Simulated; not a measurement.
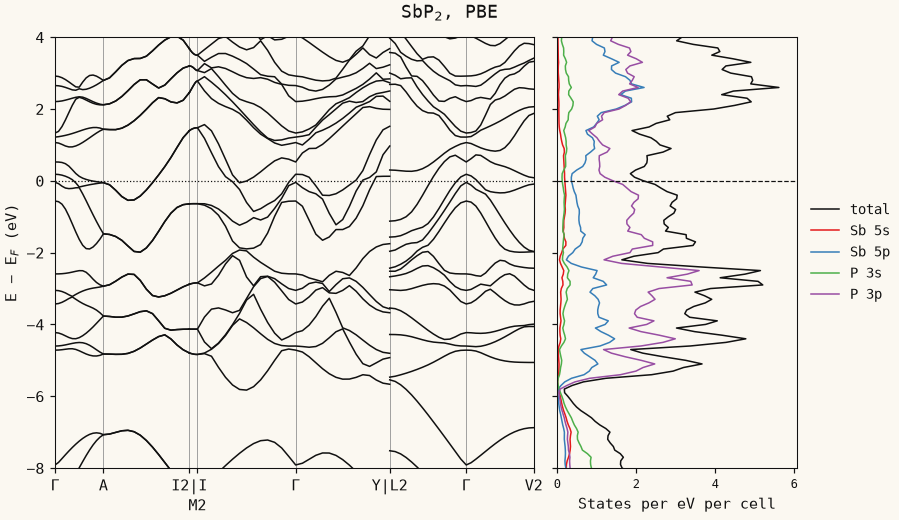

Band structure and density of states. Energies are counted from the Fermi level. The partial curves are projected on Löwdin-orthogonalised atomic shells.

System: SbP₂, space group C2/c (No. 15), 6 atoms in the cell.

```yaml
crystal:
  lattice:
    - [3.32958, -3.34738, 0.02482]
    - [3.32958, 3.34738, 0.02482]
    - [-1.53505, 0.00000, 6.49708]
  atoms:
    - { symbol: Sb, position: [0.00000, 0.50000, 0.00000] }
    - { symbol: Sb, position: [0.50000, 0.00000, 0.50000] }
    - { symbol: P, position: [0.17235, 0.47987, 0.41499] }
    - { symbol: P, position: [0.52013, 0.82765, 0.08501] }
    - { symbol: P, position: [0.82765, 0.52013, 0.58501] }
    - { symbol: P, position: [0.47987, 0.17235, 0.91499] }
```

Computed with an electronic-structure code: DFT PBE, scalar-relativistic, plane waves, PAW, no spin polarisation, 8×8×6 k mesh, 420 eV cutoff.

### Metal, semiconductor or insulator?

A metal: 4 bands cross the Fermi level along this path.

### What is the density of states at the Fermi level?

The density of states at the Fermi level is about 2.2 per eV and cell (mean within 0.25 eV), or 0.37 per atom.

### Which states dominate at the Fermi level?

By projected weight, the states within 0.3 eV of the Fermi level are P 3p (70 %) and Sb 5p (15 %).

The structure is an invented one, so it need not be a known or stable phase.

Cost: the PBE single point behind this (6 atoms in its input) took 2.3 min (wall time) on one thread of Arm Neoverse V2, with a peak memory of 0.97 GiB. Launch command: `dft run input.yaml --threads 1 --pin off --max-ram 2560MiB --backend cpu --events-out ev --progress --plain --runs-dir out`. The host was shared with other jobs. The program was a development build.
